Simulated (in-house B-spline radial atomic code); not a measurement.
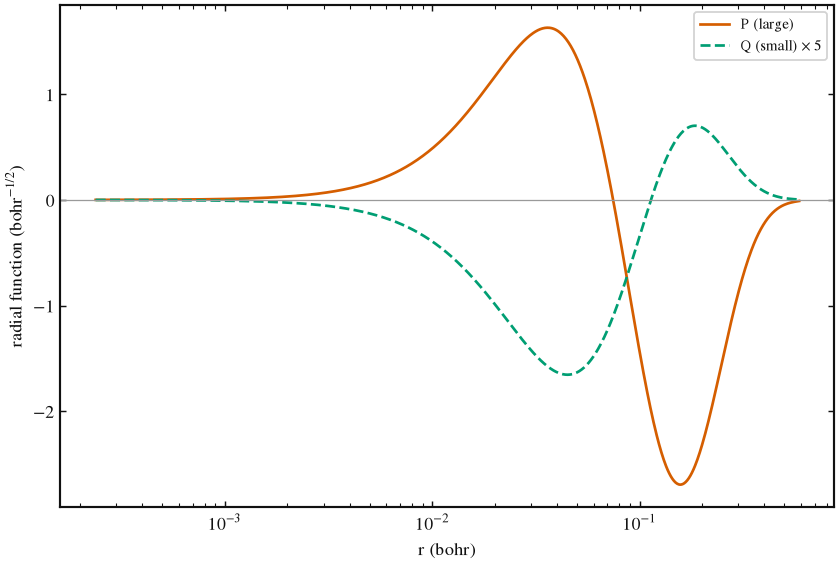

The Po⁵⁸⁺ ion in the configuration [Ar] 3d8 (open shells shared over both j by 2j + 1). All numbers are computed, not measured: Dirac-Hartree-Fock, average of configuration, Fermi nucleus, basis-set limit (an in-house B-spline radial code).

The plot shows the large and small radial components of one occupied spinor.

### Which spinor (n, l, j) is it?

It is 3p3/2. The spinor has κ = −2: the large component has l = 1 and 1 radial node (r = 0.0746 bohr), the small one has l = 2. The small component carries 0.78 % of the norm; ⟨r⟩ = 0.168 bohr and the eigenvalue is −6656 eV. The nodes of P give n − l − 1 and its extent picks the shell; Q has as many nodes as P for κ < 0 and one more for κ > 0.

Run time: a run of the calculation behind this took 0.54 s of wall time on one thread (processor not recorded).
